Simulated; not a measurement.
# TiB: one candidate of a structure search, part 2 of 3

The task: take a trial cell of TiB to zero force and stress.

DFT PBE, scalar-relativistic, plane waves, PAW.

## Step 4: Spin check on a coarse mesh

Input file input.yaml:

```yaml
crystal:
  lattice:
    - [1.9957983501, 0.0, 0.0]
    - [0.0, 4.5082534682, 0.0]
    - [0.0, 0.0, 23.8]
  atoms:
    - { symbol: Ti, position: [0.5, 0.0, 0.2941176471], spin: 1.0 }
    - { symbol: B, position: [0.5, 0.5, 0.2941176471] }
  periodic: [true, true, false]
basis:
  ecutwfc: 420
kpoints:
  mp_grid: { grid: [8, 4, 1] }
hamiltonian:
  xc: pbe
scf:
  occupations: { method: gaussian, width: 0.1 }
  lower_state_search: "off"
output:
  forces: true
  stress: true
  eigenvalues: true
  populations: true
magnetization:
  spin_polarized: true
```

The run is started by

```
$ dft run input.yaml --threads 1 --pin off --max-ram 2048MiB --backend cpu --events-out ev --progress --plain --runs-dir out
```

Log, shortened:

```text
[...]
SCF converged after 18 iterations
Magnetization: 0.1218 μB (7.5609 up, 7.4391 down)
Absolute magnetization: 0.1528 μB (∫|ρ↑−ρ↓|, with the PAW one-centre terms)
Spin contamination: 0.0082 ħ² per cell (⟨S²⟩ above its minimum at these occupations)
Per-site moments (μB) at R_I (Å): [(0.1014467140353806, 0.82326681941625), (-0.0038266063098620147, 0.82326681941625)]
Free energy (F): -2651.613233 eV
[...]
        0.000000       0.000000       0.000000
  P = ½ c Tr σ = 1.4506 N/m
--- Band table (eV; the first three rows and the last of 30) ---
  k-point 0 ↑: bands = ["-61.3192", "-37.3792", "-37.3616", "-33.9249", "-13.1408", "-6.4397", "-6.0130", "-5.7673", "-4.8373", "-4.2705", "-0.8730", "-0.5381"]
[...]
--- Löwdin populations: 2 sites ---
  site symbol       q [e]    m [muB]
     0     Ti     11.4031     0.1309
     1      B      3.5450    -0.0095
  spilling = 0.003458 (of n_electrons = 15.000000)
```

It took 13 s on 1 thread of Arm Neoverse V1, shared host; peak memory 0.44 GiB.

Site by site:

| atom | moment in the atom's sphere (μB) | Löwdin electrons |
| --- | --- | --- |
| Ti1 | 0.10 | 11.40 |
| B2 | 0.00 | 3.54 |

The same cell is solved with trial moments on Ti. The largest site moment that stays is 0.10 μB and the cell's total 0.12 μB. The workflow keeps spin only above 0.25 μB on a site, so the next run goes without spin.

## Step 5: Full relaxation

The end of the coarse run is the new start.

Input file input.yaml:

```yaml
crystal:
  lattice:
    - [1.9957983501, 0.0, 0.0]
    - [0.0, 4.5082534682, 0.0]
    - [0.0, 0.0, 23.8]
  atoms:
    - { symbol: Ti, position: [0.5, 0.0, 0.2941176471] }
    - { symbol: B, position: [0.5, 0.5, 0.2941176471] }
  periodic: [true, true, false]
basis:
  ecutwfc: 420
kpoints:
  mp_grid: { grid: [28, 12, 1] }
hamiltonian:
  xc: pbe
scf:
  occupations: { method: gaussian, width: 0.1 }
output:
  forces: true
  stress: true
  eigenvalues: true
  write_density: true
  write_potential: true
  elf: true
  volumetric_format: npy
relax:
  adjacent_minimum: "off"
  f_tol: 0.01
  max_steps: 80
  cell: { stress_2d_tol: 0.02 }
```

The run is started by

```
$ dft run input.yaml --threads 1 --pin off --max-ram 2048MiB --backend cpu --events-out ev --progress --plain --runs-dir out
```

Log:

```text
Warning: RAYON_NUM_THREADS=1 ignored (pool sized by the plan → 1); use --threads N
[... 9 set-up lines as earlier in the session ...]
Crystal: 2 atoms, lattice volume = 214.142 Å³
Basis set: ecut = 420 eV, 4235 PW (Γ), exchange–correlation on 30×64×320 points (8 copies of the dense FFT grid, shifted against one another)
Bands: 12, of which v1, the nominal top of the filled ones, is band 8 counted from 1 (7 counted from 0)
[... 1 set-up line as earlier in the session ...]
Space group: Pmmm (ITA 47), of the structure as read, at distance tolerance 6.0e-5 Å
k-points: 105 of 336
[... 8 set-up lines as earlier in the session ...]
SCF iter   1: F=—  HF=-2651.684105 eV  |F-HF|=—  |Δ(HF+E_count)|=         —  Δρ=7.70e-3  dr2=9.87e-2  ethr=1.77e-3  ⟨swp⟩=8.5  Hψ=10117  notcnv=0
preconditioner: auto → LDOS  [metal: Δε(μ)=0.015 eV  Ē_g=5.473 eV  σ=0.100 eV  W_gap=0.08  n_scr=30 (ndim 8)  ℏωp=6.7 eV  f_vac=0.785  D(μ)=1.47/eV (n_scr^D=8)  β→1.0]
SCF iter   2: F=—  HF=-2651.685555 eV  |F-HF|=—  |Δ(HF+E_count)|=   1.45e-3  Δρ=3.15e-3  dr2=2.86e-2  ethr=6.58e-4  ⟨swp⟩=2.8  Hψ=2826  notcnv=0  defer=44
SCF iter   3: F=—  HF=-2651.683657 eV  |F-HF|=—  |Δ(HF+E_count)|=   1.90e-3  Δρ=1.39e-3  dr2=4.73e-3  ethr=1.90e-4  ⟨swp⟩=3.1  Hψ=2412  notcnv=0  defer=44
SCF iter   4: F=—  HF=-2651.684155 eV  |F-HF|=—  |Δ(HF+E_count)|=   4.98e-4  Δρ=2.98e-4  dr2=3.29e-4  ethr=3.15e-5  ⟨swp⟩=2.7  Hψ=2164  notcnv=0  defer=44
SCF iter   5: F=—  HF=-2651.684258 eV  |F-HF|=—  |Δ(HF+E_count)|=   1.03e-4  Δρ=1.13e-4  dr2=3.95e-5  ethr=2.19e-6  ⟨swp⟩=2.7  Hψ=2042  notcnv=0  defer=44
SCF iter   6: F=—  HF=-2651.684252 eV  |F-HF|=—  |Δ(HF+E_count)|=   6.29e-6  Δρ=1.90e-5  dr2=6.36e-7  ethr=2.64e-7  ⟨swp⟩=2.9  Hψ=1926  notcnv=0  defer=42
iter 7 did not close the SCF: its close was put off until two iterations running show no level that it waits for move by more than its bar (scf_convergence_deferred on its scf_iter line)
SCF iter   7: F=-2651.684254 eV  HF=-2651.684254 eV  |F-HF|=2.65e-7  |Δ(HF+E_count)|=   1.73e-6  Δρ=5.27e-6  dr2=4.99e-8  ethr=6.67e-10  ⟨swp⟩=20.8  Hψ=13162  notcnv=0
iter 8 did not close the SCF: its close was put off until two iterations running show no level that it waits for move by more than its bar (scf_convergence_deferred on its scf_iter line)
SCF iter   8: F=-2651.684254 eV  HF=-2651.684254 eV  |F-HF|=4.62e-8  |Δ(HF+E_count)|=   2.37e-7  Δρ=1.83e-6  dr2=5.71e-9  ethr=3.33e-10  ⟨swp⟩=10.2  Hψ=9096  notcnv=0
SCF iter   9: F=-2651.684254 eV  HF=-2651.684254 eV  |F-HF|=4.61e-9  |Δ(HF+E_count)|=   4.51e-8  Δρ=1.92e-7  dr2=7.12e-11  ethr=3.81e-11  ⟨swp⟩=9.0  Hψ=8633  notcnv=0
SCF 1 converged in 9 iterations: F = -2651.684254 eV  dr2 = 7.12e-11
relax step   1: F+E_penalty+E_count = -2651.68425409 eV  Δ(F+E_penalty+E_count) = +0.000e0 eV  max|allowed force component| = 3.155e-30 eV/Å  Δτ_max = 0.0000 Å  P = +1.042 N/m  Ω = 214.142 Å³  fix = [c, alpha, beta]  reactions: c +0.000 N/m  (9 SCF iters, dr2 threshold 1.00e-7 eV, accepted)
Crystal: 2 atoms, lattice volume = 216.034 Å³
Basis set: ecut = 420 eV, 4287 PW (Γ), exchange–correlation on 30×64×320 points (8 copies of the dense FFT grid, shifted against one another)
[... 2 set-up lines as earlier in the session ...]
iter 1 solved again at ethr=1.94e-5 eV; its pass at ethr=3.10e-3 eV (dr2=2.90e-3 eV) is discarded
SCF iter   1: F=—  HF=-2651.688518 eV  |F-HF|=—  |Δ(HF+E_count)|=         —  Δρ=7.63e-4  dr2=2.61e-3  ethr=1.94e-5  ⟨swp⟩=2.6  Hψ=11123  notcnv=0
preconditioner: auto → LDOS  [metal: Δε(μ)=0.009 eV  Ē_g=5.385 eV  σ=0.100 eV  W_gap=0.05  n_scr=30 (ndim 8)  ℏωp=6.7 eV  f_vac=0.785  D(μ)=1.85/eV (n_scr^D=8)  β→1.0]
SCF iter   2: F=—  HF=-2651.687998 eV  |F-HF|=—  |Δ(HF+E_count)|=   5.20e-4  Δρ=6.85e-4  dr2=8.99e-4  ethr=1.74e-5  ⟨swp⟩=3.1  Hψ=2224  notcnv=0
SCF iter   3: F=—  HF=-2651.688021 eV  |F-HF|=—  |Δ(HF+E_count)|=   2.31e-5  Δρ=1.81e-4  dr2=1.43e-4  ethr=5.99e-6  ⟨swp⟩=3.0  Hψ=2307  notcnv=0
SCF iter   4: F=—  HF=-2651.687983 eV  |F-HF|=—  |Δ(HF+E_count)|=   3.75e-5  Δρ=3.98e-5  dr2=8.76e-6  ethr=9.52e-7  ⟨swp⟩=2.0  Hψ=1599  notcnv=0
SCF iter   5: F=—  HF=-2651.687984 eV  |F-HF|=—  |Δ(HF+E_count)|=   9.73e-7  Δρ=7.91e-6  dr2=2.72e-7  ethr=5.84e-8  ⟨swp⟩=2.5  Hψ=1999  notcnv=0
SCF iter   6: F=-2651.687984 eV  HF=-2651.687984 eV  |F-HF|=1.88e-7  |Δ(HF+E_count)|=   5.05e-8  Δρ=2.42e-6  dr2=8.59e-9  ethr=1.33e-9  ⟨swp⟩=16.8  Hψ=11694  notcnv=0
SCF 2 converged in 6 iterations: F = -2651.687984 eV  dr2 = 8.59e-9
relax step   2: F+E_penalty+E_count = -2651.68798445 eV  Δ(F+E_penalty+E_count) = -3.730e-3 eV  max|allowed force component| = 2.017e-24 eV/Å  Δτ_max = 0.0000 Å  P = +0.481 N/m  Ω = 216.034 Å³  energy of the carried Pulay correction = -1.718e-4 eV  fix = [c, alpha, beta]  reactions: c +0.000 N/m  (6 SCF iters, dr2 threshold 2.00e-7 eV, accepted)
Crystal: 2 atoms, lattice volume = 217.954 Å³
Basis set: ecut = 420 eV, 4327 PW (Γ), exchange–correlation on 30×64×320 points (8 copies of the dense FFT grid, shifted against one another)
iter 1 solved again at ethr=5.56e-5 eV; its pass at ethr=3.10e-3 eV (dr2=8.35e-3 eV) is discarded
SCF iter   1: F=—  HF=-2651.691679 eV  |F-HF|=—  |Δ(HF+E_count)|=         —  Δρ=1.45e-3  dr2=8.09e-3  ethr=5.56e-5  ⟨swp⟩=2.1  Hψ=10738  notcnv=0
preconditioner: auto → LDOS  [metal: Δε(μ)=0.002 eV  Ē_g=5.325 eV  σ=0.100 eV  W_gap=0.01  n_scr=30 (ndim 8)  ℏωp=6.7 eV  f_vac=0.785  D(μ)=2.04/eV (n_scr^D=8)  β→1.0]
SCF iter   2: F=—  HF=-2651.690641 eV  |F-HF|=—  |Δ(HF+E_count)|=   1.04e-3  Δρ=1.28e-3  dr2=3.36e-3  ethr=5.40e-5  ⟨swp⟩=3.0  Hψ=2397  notcnv=0
SCF iter   3: F=—  HF=-2651.690456 eV  |F-HF|=—  |Δ(HF+E_count)|=   1.85e-4  Δρ=2.57e-4  dr2=2.82e-4  ethr=2.24e-5  ⟨swp⟩=2.7  Hψ=2099  notcnv=0
SCF iter   4: F=—  HF=-2651.690436 eV  |F-HF|=—  |Δ(HF+E_count)|=   1.99e-5  Δρ=5.77e-5  dr2=1.60e-5  ethr=1.88e-6  ⟨swp⟩=2.2  Hψ=1659  notcnv=0
SCF iter   5: F=—  HF=-2651.690424 eV  |F-HF|=—  |Δ(HF+E_count)|=   1.20e-5  Δρ=1.02e-5  dr2=2.92e-7  ethr=1.06e-7  ⟨swp⟩=2.5  Hψ=2031  notcnv=0
SCF iter   6: F=-2651.690425 eV  HF=-2651.690424 eV  |F-HF|=3.09e-7  |Δ(HF+E_count)|=   4.50e-7  Δρ=4.29e-6  dr2=2.44e-8  ethr=1.33e-9  ⟨swp⟩=17.6  Hψ=12070  notcnv=0
SCF 3 converged in 6 iterations: F = -2651.690425 eV  dr2 = 2.44e-8
relax step   3: F+E_penalty+E_count = -2651.69042476 eV  Δ(F+E_penalty+E_count) = -2.440e-3 eV  max|allowed force component| = 0.000e0 eV/Å  Δτ_max = 0.0000 Å  P = +0.049 N/m  Ω = 217.954 Å³  energy of the carried Pulay correction = -3.505e-4 eV  fix = [c, alpha, beta]  reactions: c +0.000 N/m  (6 SCF iters, dr2 threshold 2.00e-7 eV, accepted)
[... 11 lines left out ...]
relax step   4: F+E_penalty+E_count = -2651.69291394 eV  Δ(F+E_penalty+E_count) = -2.489e-3 eV  max|allowed force component| = 1.972e-31 eV/Å  Δτ_max = 0.0000 Å  P = -0.058 N/m  Ω = 219.481 Å³  energy of the carried Pulay correction = -4.990e-4 eV  fix = [c, alpha, beta]  reactions: c +0.000 N/m  (6 SCF iters, dr2 threshold 2.00e-7 eV, accepted)
[... 16 lines left out ...]
relax step   5: F+E_penalty+E_count = -2651.68643421 eV  Δ(F+E_penalty+E_count) = +6.480e-3 eV  max|allowed force component| = 2.317e-29 eV/Å  Δτ_max = 0.0000 Å  P = +0.013 N/m  Ω = 225.389 Å³  energy of the carried Pulay correction = -1.082e-3 eV  fix = [c, alpha, beta]  (9 SCF iters, dr2 threshold 2.00e-7 eV, rejected (line search))
[... 21 lines left out ...]
relax step   6: F+E_penalty+E_count = -2651.69564680 eV  Δ(F+E_penalty+E_count) = -2.733e-3 eV  max|allowed force component| = 2.367e-30 eV/Å  Δτ_max = 0.0000 Å  P = -0.028 N/m  Ω = 220.929 Å³  energy of the carried Pulay correction = -6.434e-4 eV  fix = [c, alpha, beta]  reactions: c +0.000 N/m  (15 SCF iters, accepted)
[... 11 lines left out ...]
relax step   7: F+E_penalty+E_count = -2651.69633983 eV  Δ(F+E_penalty+E_count) = -6.930e-4 eV  max|allowed force component| = 9.861e-32 eV/Å  Δτ_max = 0.0000 Å  P = +0.003 N/m  Ω = 221.904 Å³  energy of the carried Pulay correction = -7.407e-4 eV  fix = [c, alpha, beta]  reactions: c +0.000 N/m  (6 SCF iters, dr2 threshold 1.57e-7 eV, accepted)
Basis set: ecut = 420 eV, 4403 PW (Γ), exchange–correlation on 30×60×320 points (8 copies of the dense FFT grid, shifted against one another)
[... 1 set-up line as earlier in the session ...]
iter 1 solved again at ethr=4.61e-7 eV; its pass at ethr=3.10e-3 eV (dr2=6.91e-5 eV) is discarded
SCF iter   1: F=—  HF=-2651.695853 eV  |F-HF|=—  |Δ(HF+E_count)|=         —  Δρ=8.40e-5  dr2=6.91e-7  ethr=4.61e-7  ⟨swp⟩=5.0  Hψ=15014  notcnv=0
preconditioner: auto → LDOS  [metal: Δε(μ)=0.033 eV  Ē_g=5.116 eV  σ=0.100 eV  W_gap=0.18  n_scr=26 (ndim 8)  ℏωp=6.6 eV  f_vac=0.783  D(μ)=2.24/eV (n_scr^D=10)  β→1.0]
SCF iter   2: F=—  HF=-2651.697057 eV  |F-HF|=—  |Δ(HF+E_count)|=   1.20e-3  Δρ=5.24e-6  dr2=1.02e-7  ethr=4.61e-9  ⟨swp⟩=3.9  Hψ=2809  notcnv=0
SCF iter   3: F=—  HF=-2651.697056 eV  |F-HF|=—  |Δ(HF+E_count)|=   4.74e-7  Δρ=1.82e-6  dr2=8.41e-9  ethr=6.80e-10  ⟨swp⟩=2.8  Hψ=1921  notcnv=0
SCF iter   4: F=—  HF=-2651.697057 eV  |F-HF|=—  |Δ(HF+E_count)|=   5.34e-7  Δρ=1.16e-6  dr2=4.86e-9  ethr=5.61e-11  ⟨swp⟩=3.4  Hψ=2345  notcnv=0
SCF iter   5: F=—  HF=-2651.697057 eV  |F-HF|=—  |Δ(HF+E_count)|=   2.89e-9  Δρ=3.77e-7  dr2=2.34e-10  ethr=3.24e-11  ⟨swp⟩=2.0  Hψ=1543  notcnv=0
SCF iter   6: F=—  HF=-2651.697057 eV  |F-HF|=—  |Δ(HF+E_count)|=   3.07e-9  Δρ=7.95e-8  dr2=6.38e-12  ethr=1.56e-12  ⟨swp⟩=3.1  Hψ=2144  notcnv=0
SCF iter   7: F=-2651.697057 eV  HF=-2651.697057 eV  |F-HF|=6.96e-11  |Δ(HF+E_count)|=   3.20e-9  Δρ=1.41e-8  dr2=2.06e-13  ethr=1.00e-12  ⟨swp⟩=11.2  Hψ=7975  notcnv=0
SCF 8 converged in 7 iterations: F = -2651.697057 eV  dr2 = 2.06e-13
relax step   8: F+E_penalty+E_count = -2651.69705703 eV  Δ(F+E_penalty+E_count) = -7.172e-4 eV  max|allowed force component| = 0.000e0 eV/Å  Δτ_max = 0.0000 Å  P = +0.005 N/m  Ω = 221.904 Å³  fix = [c, alpha, beta]  reactions: c +0.000 N/m  stress off target by 1.02e-2 N/m on what of the cell is left free  SCF on the basis re-selected at this cell (its energy is not comparable with the rows above)  (7 SCF iters)
basis re-selected at this cell: Δ(F+E_penalty+E_count) = -7.172e-4 eV, ΔP = +0.002 N/m vs the last step (what re-selecting the basis moved, of the pressure what is left beyond the Pulay correction that the steps carried, after the strain that the cell walked since its last selection, with what the two solves' SCF thresholds leave and, on support functions, any second-order correction that the steps lacked; it is no measure of the basis error at this ecutwfc). The dense FFT grid was sized anew with the basis: this SCF ran on 15×30×160 points, the steps before it on 15×32×160, so part of this shift can come from that change (see relax.cell in the input reference). This SCF's stress stands 1.02e-2 N/m from its target on what of the cell is left free (relax.cell.stress_2d_tol is 2.00e-2 N/m) and its largest allowed force component is 0.00e0 eV/Å (relax.f_tol is 1.00e-2 eV/Å): within both
WARN: The output density's exchange-correlation potential varies sharply where the density is thin. Do not read a vacuum level from v_tot or v_xc, or from such a field of the output density. On a cell that repeats whose density bears no net charge and no dipole along the vacuum's axis use v_es (v_loc + v_h of the components); under efield.dipole_correction with no amplitude use v_es + v_field, which holds any external_charges[].barrier, or the levels of the report's work_function block, which leave it out; under a non-zero efield.amplitude the vacuum is tilted and has no level; on a cell that repeats and bears such a dipole with no correction it is tilted too, and efield.dipole_correction with no amplitude gives each side of its ramp a level where efield: is served; in a cell that repeats whose density bears a net charge (total_charge, or a fill off its count) it is curved and has none; of a slab under crystal.periodic whose density bears no net charge use v_es, which has a level on each side, short of where the two are joined; of another it falls or rises all the way out and has none; of a slab beside external_charges read slab_vacuum_level instead, which it has where they leave it neutral. The grid or the basis barely resolves most such structure, and the values can differ between equally converged runs; as a rule a tighter scf.convergence.dr2_threshold does not remove it. Where the density itself ripples (under the LDA too) a higher basis.ecutwfc lessens it. The files hold the spikes' plane waves up to the density's cutoff. Files: v_tot_of_output_density and the like, and their columns of v_z.tsv (output.write_potential); v_xc_of_output_density and the like, and their columns of v_comp_z.tsv (output.write_potential_components). Measured: with its Gaussian average of σ = 0.25 Å subtracted twice, the exchange-correlation potential is over 0.1 eV at 2 of the grid points where the equally averaged density (valence and model cores) is under 1e-3 e/Å³, and 0.160 eV at the most among them, at an averaged density of 4.2e-8 e/Å³. See output.write_potential in the manual, Limitations
SCF converged after 7 iterations
Free energy (F): -2651.697057 eV
Harris-Foulkes:  -2651.697057 eV  (|F-HF|=6.96e-11)
Internal energy: -2651.685852 eV  (E = F + TS)
E sigma→0 (E₀):  -2651.691455 eV
Entropy (-TS):   -0.011205 eV (-5.602 meV/atom)
Fermi energy:    -4.488870 eV
--- Per-component energies (eV) ---
  E_band       = -393.361595
  E_kinetic    = 319.152113
  E_local      = -12865.310863  (includes V_loc(G=0)·N_el)
  E_nonlocal   = 24.717953
  E_hartree    = 6231.359963
  E_xc         = -126.702900
  E_vxc        = -156.257172  (∫ρ·V_xc dr)
  E_paw        = -1129.134491  (= ΣΔE_a)
  E_vpaw       = -178.383679  (= ΣTr[D̂ρ^β])
  E_aug_tail   = 0.000117  (compensation charges beyond the density's cutoff)
  E_ewald      = 4894.232254
  E_smearing   = -0.011205  (= −TS)
  E_closure    = 0.000000  (closes the sum)
  Σ components = -2651.697057   (vs F -2651.697057, Δ=0.00e0)
--- Forces (eV/Å), atoms counted from 1 ---
  atom   1  Ti     0.00000000     0.00000000     0.00000000
  atom   2  B      0.00000000     0.00000000     0.00000000
  max |Σ_I F_I| component: 0.00e0 eV/Å
--- 2D stress c σ (N/m, compression-positive) ---
        0.010211       0.000000       0.000000
        0.000000       0.000267       0.000000
        0.000000       0.000000       0.000000
  P = ½ c Tr σ = 0.0052 N/m
--- Band table (eV; the first three rows and the last of 105) ---
  k-point 0: bands = ["-61.1511", "-37.3740", "-37.2870", "-34.6399", "-13.0023", "-6.2355", "-5.9661", "-5.6347", "-4.7195", "-4.1247", "-0.8393", "-0.5162"]
  k-point 1: bands = ["-61.1511", "-37.3740", "-37.2872", "-34.6399", "-12.9553", "-6.2357", "-6.0361", "-5.8494", "-4.7064", "-4.0123", "-0.8013", "-0.4574"]
  k-point 2: bands = ["-61.1511", "-37.3739", "-37.2877", "-34.6399", "-12.8196", "-6.3848", "-6.2358", "-6.1993", "-4.6719", "-3.7224", "-0.7097", "-0.3095"]
  k-point 104: bands = ["-60.0369", "-39.2551", "-36.6571", "-36.5616", "-8.5200", "-6.1494", "-4.2977", "-4.1825", "-3.3789", "-2.5951", "-0.9138", "1.6257"]
--- Relaxed structure (7 steps of the walk, 6 accepted, 1 SCFs on fresh bases) ---
  F+E_penalty+E_count = -2651.69705703 eV   max|allowed force component| = 0.000e0 eV/Å   (the final SCF, on the basis selected at the relaxed cell)
  cell:  # Å, volume = 221.9035 Å³
    - [2.0827965464877654, 0.0, 0.0]
    - [0.0, 4.476518122074345, 0.0]
    - [0.0, 0.0, 23.8]
  atoms:
    - { symbol: Ti, position: [0.5, 0.0, 0.2941176471] }
    - { symbol: B, position: [0.5, 0.5, 0.2941176471] }
```

It took 2.9 min on 1 thread of Arm Neoverse V1, shared host; peak memory 0.61 GiB.

Step by step:

| step | energy from step 1 (eV/cell) | largest force component (eV/Å) | area (Å²) |
| --- | --- | --- | --- |
| 1 | 0.0000 | 0.0000 | 8.998 |
| 2 | -0.0037 | 0.0000 | 9.077 |
| 3 | -0.0062 | 0.0000 | 9.158 |
| 4 | -0.0087 | 0.0000 | 9.222 |
| 5 | -0.0022 | 0.0000 | 9.470 |
| 6 | -0.0114 | 0.0000 | 9.283 |
| 7 | -0.0121 | 0.0000 | 9.324 |
| 8 | -0.0128 | 0.0000 | 9.324 |

Step 1 is the start. The plane-wave basis is chosen anew at step 8, where the geometry repeats and the energy can jump. Not accepted: step 5.

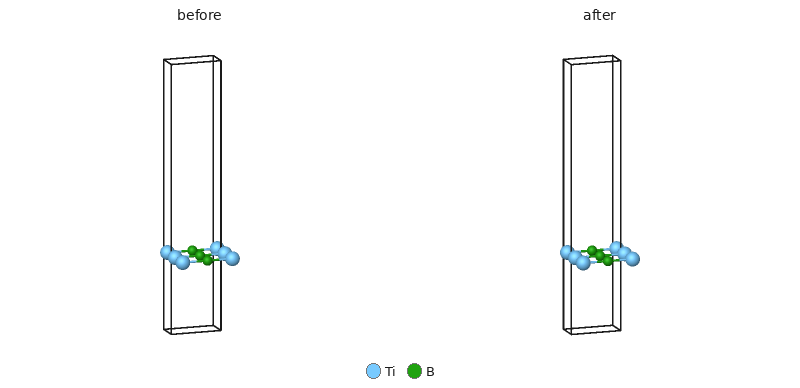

The sheet before (left) and after (right) the relaxation, at one scale.

|  | before | after |
| --- | --- | --- |
| a (Å) | 1.996 | 2.083 |
| b (Å) | 4.508 | 4.477 |
| γ (°) | 90.0 | 90.0 |
| area (Å²/atom) | 4.50 | 4.66 |
| thickness between outermost nuclei (Å) | 0.00 | 0.00 |
| shortest distance (Å) | 1.996 | 2.083 |
| layer group | pmmm (No. 37) | pmmm (No. 37) |

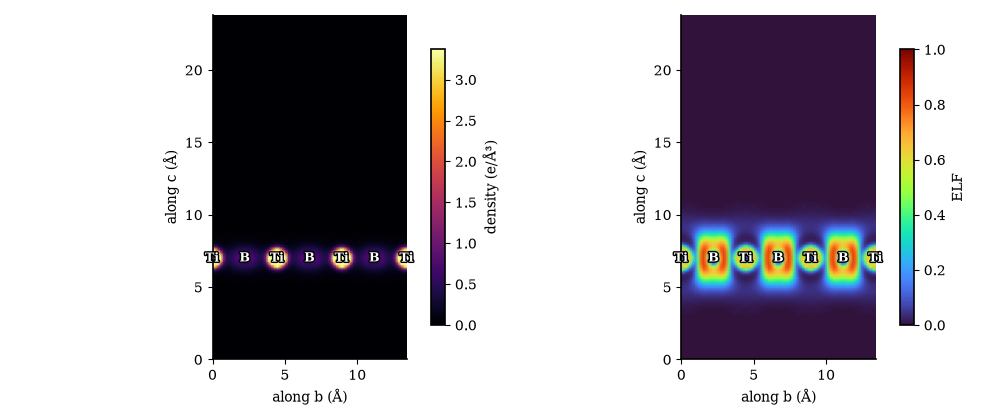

Density (left) and ELF (right) in a lattice plane of the grid's cell (edges 4.48 and 23.80 Å, at 0.500 of the third edge), which holds Ti and B. Only atoms in the plane are labelled; the density scale stops at 3.37 e/Å³. Both are smooth fields of the valence electrons: close to the nuclei they are not physical.

Outside the cores ELF peaks at 0.84 on the B–Ti line, 0.7 Å from B; 0.84 in the shell around B, 0.7 Å from B.

## Step 6: Variant: basis.precision f64, hubbard.sites [{species: Ti, l: d, u_eff: 2.0}], hubbard.double_counting amf, eigensolver.kind davidson

Input file input.yaml:

```yaml
crystal:
  lattice:
    - [2.0827965465, 0.0, 0.0]
    - [0.0, 4.4765181221, 0.0]
    - [0.0, 0.0, 23.8]
  atoms:
    - { symbol: Ti, position: [0.5, 0.0, 0.2941176471] }
    - { symbol: B, position: [0.5, 0.5, 0.2941176471] }
  periodic: [true, true, false]
basis:
  ecutwfc: 420
  precision: f64
kpoints:
  mp_grid: { grid: [28, 12, 1] }
hamiltonian:
  xc: pbe
  hubbard: { sites: [{ species: Ti, l: d, u_eff: 2.0 }], double_counting: amf }
scf:
  occupations: { method: gaussian, width: 0.1 }
  eigensolver: { kind: davidson }
output:
  forces: true
  eigenvalues: true
  stress: true
```

The run is started by

```
$ dft run input.yaml --threads 1 --pin off --max-ram 2048MiB --backend cpu --events-out ev --progress --plain --runs-dir out
```

Log, shortened:

```text
Warning: RAYON_NUM_THREADS=1 ignored (pool sized by the plan → 1); use --threads N
Ti: projections on atomic orbitals take those of the free atom [Ne] 3s2 3p6 3d2 4s2, of charge +0.00 (hamiltonian.pseudopotentials.projection_atoms); the dataset's partial waves leave at most 4.1e-7 of an orbital's norm unspanned inside its sphere
[...]
--- 2D stress c σ (N/m, compression-positive) ---
        1.326232       0.000000       0.000000
        0.000000       0.519439       0.000000
        0.000000       0.000000       0.000000
  P = ½ c Tr σ = 0.9228 N/m
--- Band table (eV; the first three rows and the last of 105) ---
  k-point 0: bands = ["-61.0402", "-37.3418", "-37.1683", "-34.4553", "-12.8981", "-6.2199", "-5.8977", "-5.5301", "-4.4583", "-3.6975", "-0.8090", "-0.4882"]
[...]
  the weakly bound empty levels are not read free of the cell's end (hubbard_term)
Occupation matrices written to <dir>
```

It took 30 s on 1 thread of Arm Neoverse V1, shared host; peak memory 0.69 GiB.

| run | ending | energy change | gap (eV) | force (eV/Å) | cycles | time |
| --- | --- | --- | --- | --- | --- | --- |
| step 5 | converged | 0 | 0.00 | 0.00 | - | 2.9 min |
| variant | converged | -92.6 meV/atom (U changed: no physical gain or loss) | 0.00 | 0.00 | 11 | 30 s |

Changing the arithmetic precision, Hubbard U and solver moves the energy by -92.6 meV/atom. The U term adds an energy of its own, so the shift says nothing about which run is better.

(Part 2 of 3 ends here.)
